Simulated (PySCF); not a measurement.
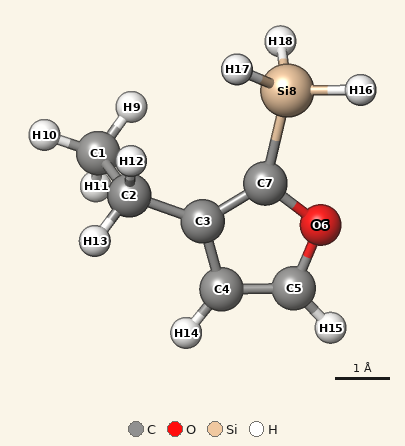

The structure as given in the input (ball-and-stick view, seen at a tilt; atoms are numbered from 1 in the order of the input). Bond lengths as drawn: C–C 1.36 to 1.53 Å, C–H 1.07 to 1.09 Å, C–O 1.34 to 1.36 Å, C–Si 1.87 Å and H–Si 1.46 to 1.47 Å.

Excited-state calculation of C6H10OSi

- system: C6H10OSi
- method: TDA WP04/3-21G, vertical, gas phase, core orbitals frozen in the response (PySCF 2.14.0)

The geometry comes from this level: GFN2-xTB. It belongs to a series of runs on one base structure; here: WP04/3-21G; 6 states, TDA.

### Log
```
coarse grid: 15432 points
cycle   1  E = -606.5676671175  dE =  7.424e-01  |g| = 6.851e-01  |ddm| = 4.330e+00
cycle   2  E = -606.4792144078  dE =  8.845e-02  |g| = 9.667e-01  |ddm| = 1.488e+00
cycle   3  E = -606.6613505398  dE = -1.821e-01  |g| = 1.977e-01  |ddm| = 9.092e-01
cycle   4  E = -606.6689504418  dE = -7.600e-03  |g| = 5.897e-02  |ddm| = 2.463e-01
cycle   5  E = -606.6696731576  dE = -7.227e-04  |g| = 2.788e-02  |ddm| = 9.469e-02
cycle   6  E = -606.6698859726  dE = -2.128e-04  |g| = 2.763e-03  |ddm| = 3.331e-02
cycle   7  E = -606.6698876919  dE = -1.719e-06  |g| = 1.074e-03  |ddm| = 3.957e-03
final grid: 144104 points
cycle   8  E = -606.7278125313  dE = -2.327e-05  |g| = 6.649e-03  |ddm| = 2.400e-02
cycle   9  E = -606.7278069954  dE =  5.536e-06  |g| = 8.347e-03  |ddm| = 1.534e-02
cycle  10  E = -606.7278231945  dE = -1.620e-05  |g| = 2.139e-03  |ddm| = 9.417e-03
cycle  11  E = -606.7278242033  dE = -1.009e-06  |g| = 2.745e-04  |ddm| = 2.315e-03
cycle  12  E = -606.7278242216  dE = -1.829e-08  |g| = 7.922e-05  |ddm| = 3.827e-04
cycle  13  E = -606.7278242231  dE = -1.483e-09  |g| = 3.093e-05  |ddm| = 1.238e-04
cycle  14  E = -606.7278242233  dE = -2.358e-10  |g| = 6.083e-06  |ddm| = 3.701e-05
```

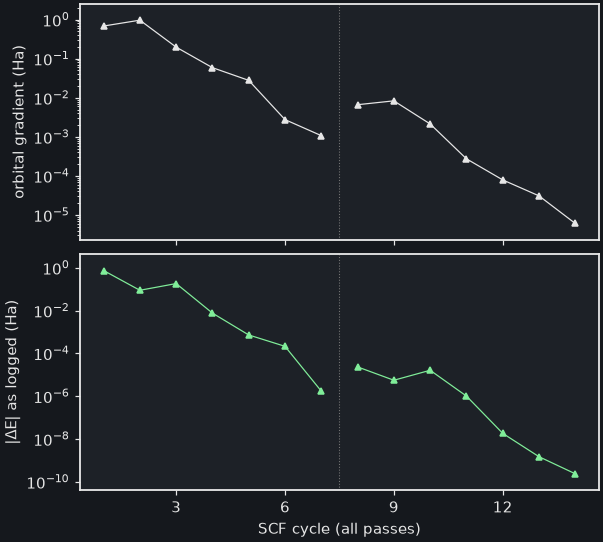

Convergence of the self-consistent field: orbital gradient and size of the energy change against the SCF cycle. The dotted line marks the change from a coarse to the final integration grid. The first 7 cycles use a coarse grid, the final grid takes over at cycle 8, and the field converges after 14 cycles in all.

```
converged SCF energy = -606.7278242233

Static polarisability (au): isotropic 74.363, principal 48.802 84.021 90.266

Singlet excitations
state   eV       nm        f      main configurations
  1   6.4886    191.1   0.34853   H->L 0.86
  2   6.6378    186.8   0.01592   H-1->L 0.51, H->L+1 0.39
  3   6.9694    177.9   0.00116   H->L+2 0.92
  4   7.2127    171.9   0.00025   H->L+3 0.96
  5   7.9547    155.9   0.00690   H-2->L 0.96
  6   8.2204    150.8   0.24512   H-1->L+1 0.23, H-1->L+2 0.20, H->L+1 0.20
```

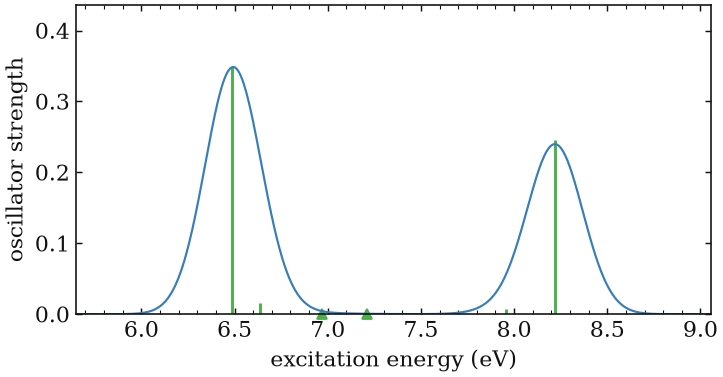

Computed excitations as sticks (degenerate states added up, dark ones marked on the axis), with a Gaussian envelope of 0.35 eV full width at half maximum, scaled to the tallest. Of the 6 states the lowest lies at 6.49 eV (f = 0.349); the strongest line is at 6.49 eV, or 191 nm (f = 0.349).

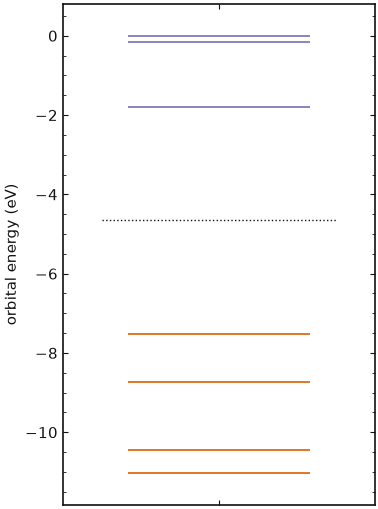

Orbital energies near the frontier; the dotted line parts filled from empty levels, and levels within 0.02 eV of each other stand side by side. Highest filled −7.53 eV, lowest empty −1.79 eV, 5.74 eV apart.

This output came from the following input.

### Input
```
{"job": {"kind": "uv", "xc": "WP04", "basis": "3-21G", "nstates": 6, "ntriplets": 0, "tda": true}, "charge": 0, "multiplicity": 1}
C     -1.691551    -1.294175     0.669077
C     -1.018374    -0.917619    -0.651811
C     -0.263502     0.361813    -0.523209
C     -0.731690     1.658618    -0.851669
C      0.275321     2.515906    -0.530463
O      1.321984     1.849341    -0.029642
C      1.004095     0.527793    -0.019329
Si     2.283019    -0.649520     0.667960
H     -0.942930    -1.422654     1.447346
H     -2.246938    -2.222915     0.560007
H     -2.381176    -0.512093     0.979302
H     -0.333804    -1.715775    -0.946434
H     -1.779612    -0.810972    -1.427543
H     -1.683346     1.912594    -1.273569
H      0.362271     3.582015    -0.611453
H      3.605530    -0.061872     0.465884
H      2.170189    -1.929313    -0.035379
H      2.041754    -0.864853     2.099269
```

The first line tells a small driver script what to run in PySCF; the rest is the geometry in Å.

Command:
```bash
OMP_NUM_THREADS=1 python <driver script> task.json out
```

### Summary

```json
{"quantity": "outcome", "value": "converged"}
{"quantity": "total energy", "value": "−606.727824 hartree"}
{"quantity": "HOMO", "value": "−7.53 eV"}
{"quantity": "LUMO", "value": "−1.79 eV"}
{"quantity": "dipole moment", "value": "1.26 D"}
{"quantity": "mean polarisability", "value": "74.36 a.u."}
{"quantity": "lowest excitation", "value": "6.49 eV"}
{"quantity": "hardware", "value": "1 CPU thread, shared host"}
{"quantity": "wall time", "value": "4.5 s"}
{"quantity": "peak memory", "value": "0.58 GiB"}
```

Settings chosen away from the usual ones: WP04/3-21G; 6 states, TDA.

Hardware used: one thread of AMD EPYC 9R45. The machine was shared with other jobs.
